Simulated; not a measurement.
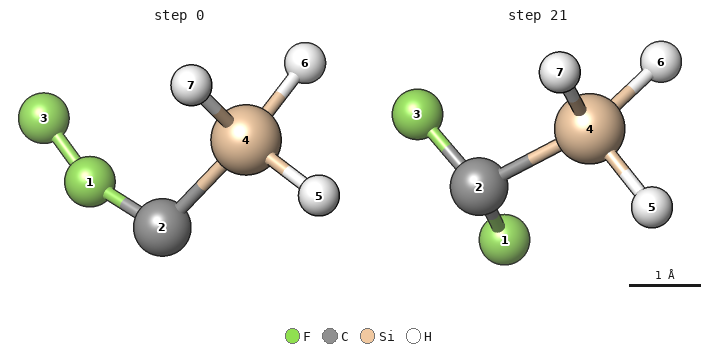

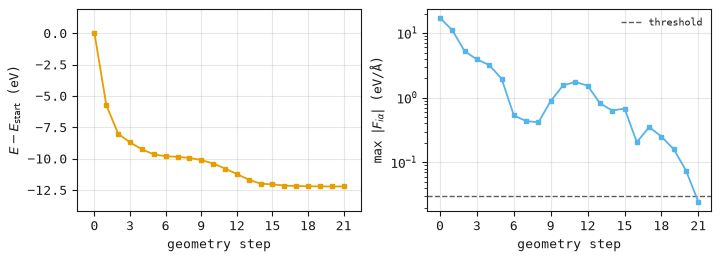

First and last geometry of a relaxation of CH3F2Si (charge −1), with the history of the run. A ball-and-stick model, seen at a tilt.



Method: RKS PBE-D4/def2-SVPD.

Input
```yaml
crystal:
  periodic: [false, false, false]
  atoms:
    - {symbol: F, position_ang: [1.323398, -1.182181, 1.145365]}
    - {symbol: C, position_ang: [0.355449, -1.137729, 0.104745]}
    - {symbol: F, position_ang: [2.103351, -0.776694, 1.962221]}
    - {symbol: Si, position_ang: [-0.140830, 0.627319, -0.292525]}
    - {symbol: H, position_ang: [-1.157714, 0.553812, -1.392792]}
    - {symbol: H, position_ang: [-0.721251, 1.708593, 0.641806]}
    - {symbol: H, position_ang: [1.070411, 1.298024, -0.869666]}
basis:
  gaussian: {orbitals: def2-SVPD}
total_charge: -1
hamiltonian: {xc: pbe, dispersion: d4}
relax: {f_tol: 0.03, max_steps: 250}
```

Command:
```bash
dft run in.yaml --threads 2 --pin off --events-out ev --progress --plain --max-ram 4352MiB
```

Read the history and describe the run.

Answer. It converged. After 21 geometry steps the energy has fallen by 12.209 eV. The largest force component goes from 17 to 0.025 eV/Å. F1 moves most after the best rigid fit: 1.23 Å. By element the largest moves are F 1.23 Å, C 0.82 Å, H 0.47 Å, Si 0.26 Å. Among the contacts that change: C2–F3 2.576 → 1.452 Å, F1–F3 1.200 → 2.258 Å, C2–Si4 1.876 → 1.909 Å, F1–C2 1.422 → 1.452 Å. New bonds form, among them: C2–F3 (2.58 → 1.45 Å). Bonds break, among them: F1–F3 (1.20 → 2.26 Å). Bond angles that change, for instance: F1–C2–Si4 111.4° → 109.0°. Among other motions, groups turn about C2–Si4 by about 110°. Cost: 36 s on 2 threads of Arm Neoverse V2 (shared host).
